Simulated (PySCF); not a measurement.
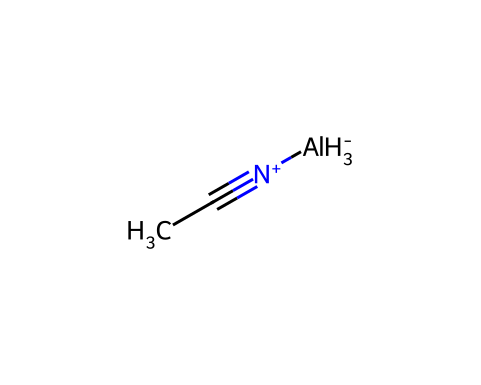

The drawing above gives the connectivity. The computed structure is the end point of a PBE0-D3(BJ)/def2-SVP optimisation. No frequency run is at hand to confirm it as a minimum.

Describe the 3D structure.

It has 10 atoms: 2 carbon, 6 hydrogen, 1 aluminium and 1 nitrogen (C2H6AlN). As SMILES it reads `CC#[N+][AlH3-]`. Coordination: 1 C tetrahedral; 1 C linear; 1 N linear; 1 Al tetrahedral.

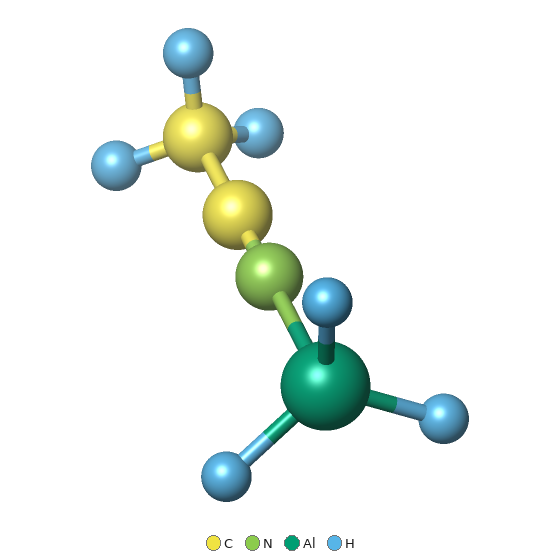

Time and hardware: the PBE0-D3(BJ)/def2-SVP geometry optimisation behind this (10 atoms in its input) needed 10 s of wall time on one thread (processor not recorded).
